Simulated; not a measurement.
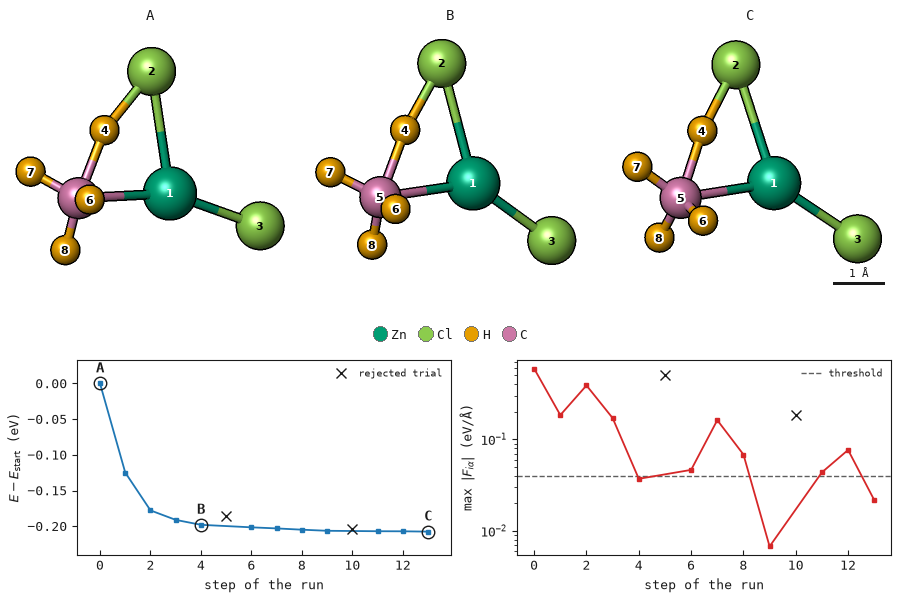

Frames of a constrained relaxation of CH₄Cl₂Zn, marked on the history of the run. The picture is a ball-and-stick view, seen from a free direction.

The reaction that was planned forms Zn1–C5, Cl2–H4 and breaks Zn1–Cl2, H4–C5 (atoms numbered from 1 in input order).

These are results of RKS PBE0-D4/def2-SVP, not measurements. Set-up: held fixed: the distance between atoms 1 (Zn) and 5 (C), the distance between atoms 2 (Cl) and 4 (H), the distance between atoms 1 (Zn) and 2 (Cl), the distance between atoms 4 (H) and 5 (C), counting from 1; force threshold 0.04 eV/Å; at most 150 steps.

Describe the path.

Answer. The largest move after the best rigid fit is that of H6, 0.52 Å. By element the largest moves are H 0.52 Å, Cl 0.43 Å, Zn 0.24 Å, C 0.04 Å. Among the contacts that change: Zn1–Cl3 2.137 → 2.111 Å, C5–H6 1.086 → 1.102 Å, C5–H8 1.095 → 1.102 Å. Bond angles that change, for instance: Cl3–Zn1–C5 159.6° → 140.4°, Cl2–Zn1–Cl3 118.2° → 137.1°, Zn1–C5–H6 111.8° → 97.7°. The energy falls by 0.208 eV in 11 accepted moves (13 points after the start). The largest force component left free by the constraints goes from 0.59 to 0.022 eV/Å. The line search rejected the trial steps at points 5, 10 of the run, counted from 0. The forces were under the threshold at step 4 (counted from 0), but the run went on from there. The run took 32 s on 8 threads of Intel Xeon @ 2.50GHz (shared host). From step 0 to 4: Cl3 moves most (0.38 Å), energy −0.198 eV. From step 4 to 13: H7 moves most (0.34 Å), energy −0.010 eV.
